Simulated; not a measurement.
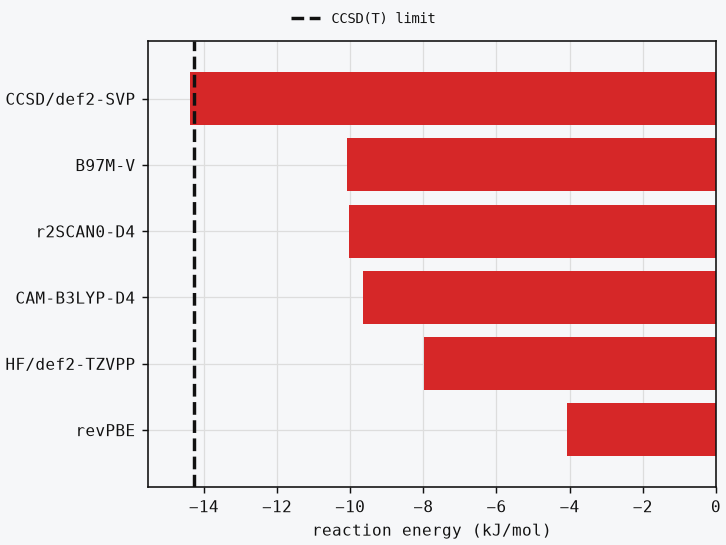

Electronic reaction energy of GeNH₄F ([NH2][GeH2][F]) + GeNH₅ ([NH2][GeH3]) → Ge₂NH₆F ([F][GeH2][NH][GeH3]) + NH₃ (N) (SMILES in brackets) at several levels (functionals in def2-TZVPP unless a basis is named), isolated molecules at PBE0-D4 triple-zeta geometries, minima by their frequencies, no zero-point or thermal terms. The line is frozen-core CCSD(T) at the basis limit (MP2 extrapolated from triple and quadruple zeta, plus CCSD(T) less MP2 in a smaller set). No dispersion term is added to revPBE. The distance of CCSD/def2-SVP to the limit includes basis error.

Question: Which level comes closest to the line (CCSD(T) limit), and which misses most?

Answer: Closest CCSD/def2-SVP (−14.4 kJ/mol), against −14.3 kJ/mol; farthest revPBE (−4.1 kJ/mol).

Question: What range do the values span, the line included?

Answer: From −14.4 kJ/mol (CCSD/def2-SVP) to −4.1 kJ/mol (revPBE).

Caveats: no scalar relativity up to krypton; outer-core shells are correlated without core-valence functions, which makes the correlated values less sure; one conformer of each flexible molecule.
